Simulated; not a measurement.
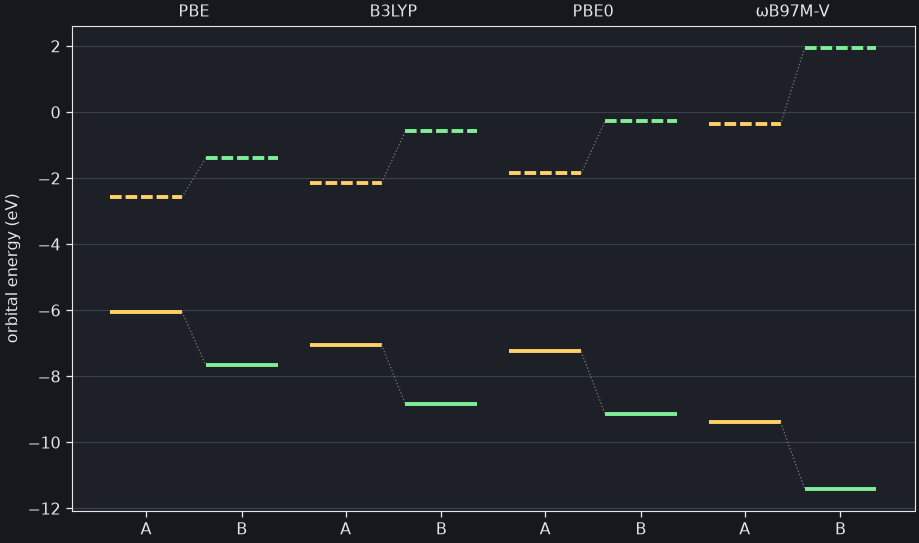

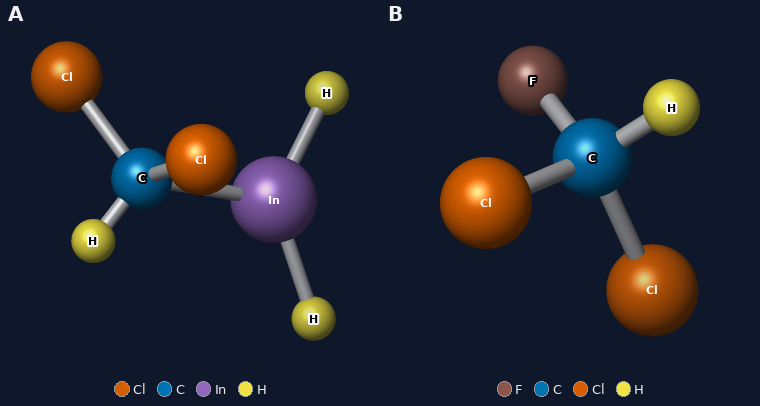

One change: A, CH₃Cl₂In (SMILES Cl[CH](Cl)[InH2]), becomes B, CHCl₂F (SMILES FC(Cl)Cl). InH₂ on C is replaced by F. HOMO (solid) and LUMO (dashed) computed in def2-TZVPP at PBE0-D4/def2-TZVP geometries, both minima by their frequencies, gas phase. Empty levels above zero depend strongly on the basis.

**What does the change do to HOMO and LUMO?**

PBE: the HOMO falls by 1.62 eV, the LUMO rises by 1.19 eV, and the separation goes from 3.48 to 6.28 eV. B3LYP: the HOMO falls by 1.81 eV, the LUMO rises by 1.56 eV, and the separation goes from 4.91 to 8.28 eV. PBE0: the HOMO falls by 1.89 eV, the LUMO rises by 1.58 eV, and the separation goes from 5.39 to 8.86 eV. ωB97M-V: the HOMO falls by 2.01 eV, the LUMO rises by 2.30 eV, and the separation goes from 9.03 to 13.34 eV.

**Do the functionals agree on the effect?**

They agree on the direction for both levels; the HOMO shift lies between −2.01 and −1.62 eV and the LUMO shift between 1.19 and 2.30 eV, while the separations themselves differ by up to 7.1 eV between functionals.

Known limits of this run: core potentials past krypton; spin-orbit coupling is left out, and with In it can shift these values.
